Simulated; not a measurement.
# AcC (slab): what the fields show

```cif
data_structure
_symmetry_space_group_name_H-M 'P 1'
_symmetry_Int_Tables_number 1
_cell_length_a 4.2553
_cell_length_b 4.2553
_cell_length_c 22.8174
_cell_angle_alpha 90.000
_cell_angle_beta 90.000
_cell_angle_gamma 120.000
_cell_volume 357.81
loop_
_atom_site_label
_atom_site_type_symbol
_atom_site_fract_x
_atom_site_fract_y
_atom_site_fract_z
_atom_site_occupancy
Ac1 Ac 0.33333 0.66667 0.32870 1
C1 C 0.66667 0.33333 0.36676 1
Ac2 Ac 0.66667 0.33333 0.48097 1
C2 C 0.00000 0.00000 0.51903 1
Ac3 Ac 0.00000 0.00000 0.63324 1
C3 C 0.33333 0.66667 0.67130 1
```

Built by placing these elements on a known structure type; not relaxed (largest force 1.0 eV/Å); computed without spin polarisation.

The calculation used DFT PBE, scalar-relativistic, plane waves, PAW.

The density is the valence pseudo-density of a PAW calculation; it isn't the true density close to the nuclei.

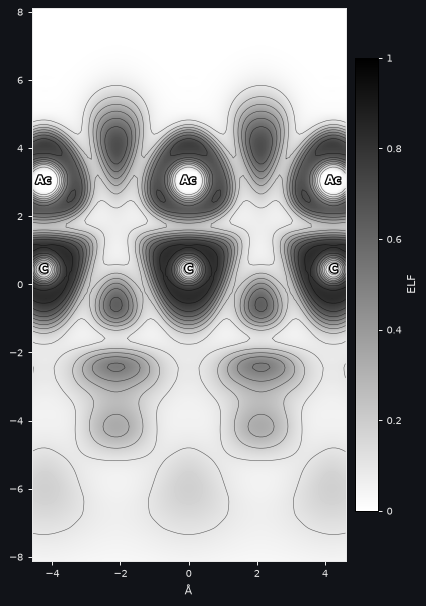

Figure 1. Electron localisation function on the (010) plane of the calculation cell, a cut from vacuum to vacuum.

Q: Interpret the plot.

A:
- Atoms in the plane: C and Ac.
- Ac–C (2.61 Å): the ELF peaks at about 0.80 in the valence shell of C, 0.7 Å from its nucleus, and drops to about 0.25 between the two atoms (no shared electron pair shows on this line).
- The features right at Ac lie inside the PAW spheres, where the map follows smoothed inner orbitals and isn't to be read closely.

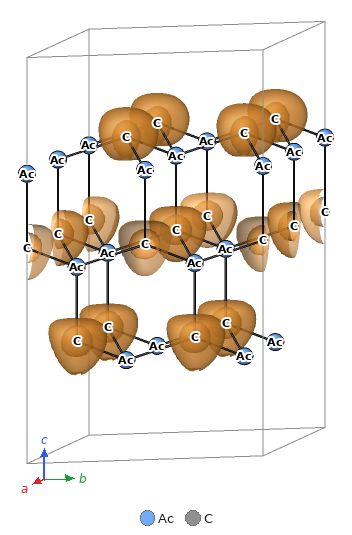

Figure 2. Isosurface of the electron localisation function at 0.75 (orange), seen slightly off an axis. Only the valence region is drawn (cores and ρ < 0.01 e/Å³ removed). Sticks mark near contacts.

Q: What do the ELF domains correspond to?

A: At this value the surface marks out three regions wrapped around C (the valence shell of each), counted in one cell of 6 atoms. Counts are for one cell; the picture repeats the cell along the surface.

Q: Metal or insulator at this level of theory?

A: It is metallic or semimetallic at this level of theory: no gap opens.

Timing: the PBE single point behind this (6 atoms in its input) needed 52 s of wall time on 2 threads of Arm Neoverse V2, with a peak memory of 1.3 GiB. Launch command: `dft run input.yaml --threads 2 --pin off --max-ram 5632MiB --backend cpu --events-out ev --progress --plain --runs-dir out`. The host was shared, so the time is rough. The program was a development build.
